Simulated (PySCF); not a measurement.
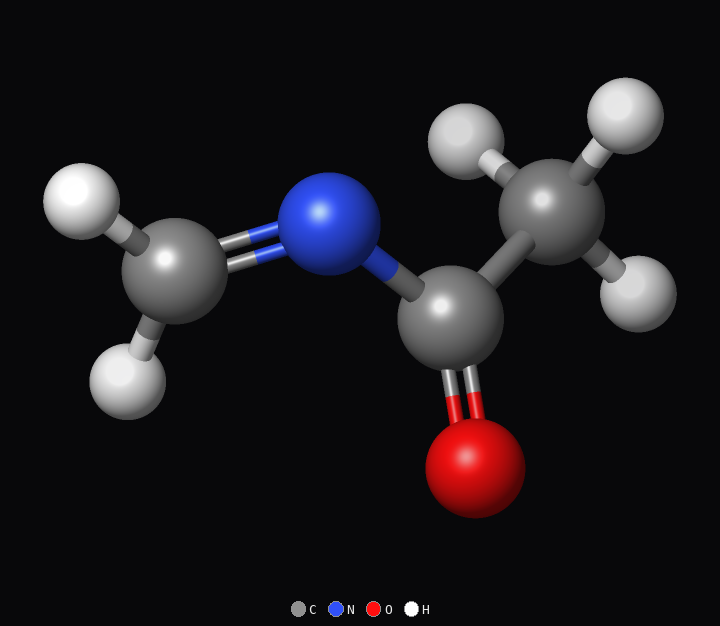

The picture shows a molecular structure as a ball-and-stick model.

The computed structure is the end point of a PBE0-D3(BJ)/def2-SVP optimisation. No frequency run is at hand to confirm it as a minimum.

Describe the molecule.

The molecule is C₃H₅NO. Its SMILES string is `C=NC(C)=O`. It has no ring. Among its groups: imine. This geometry has C1 symmetry. Coordination: 2 C trigonal planar; 1 N bent; 1 C tetrahedral.

Timing: the PBE0-D3(BJ)/def2-SVP geometry optimisation behind this (10 atoms in its input) needed 37 s (wall time) on one thread (processor not recorded).
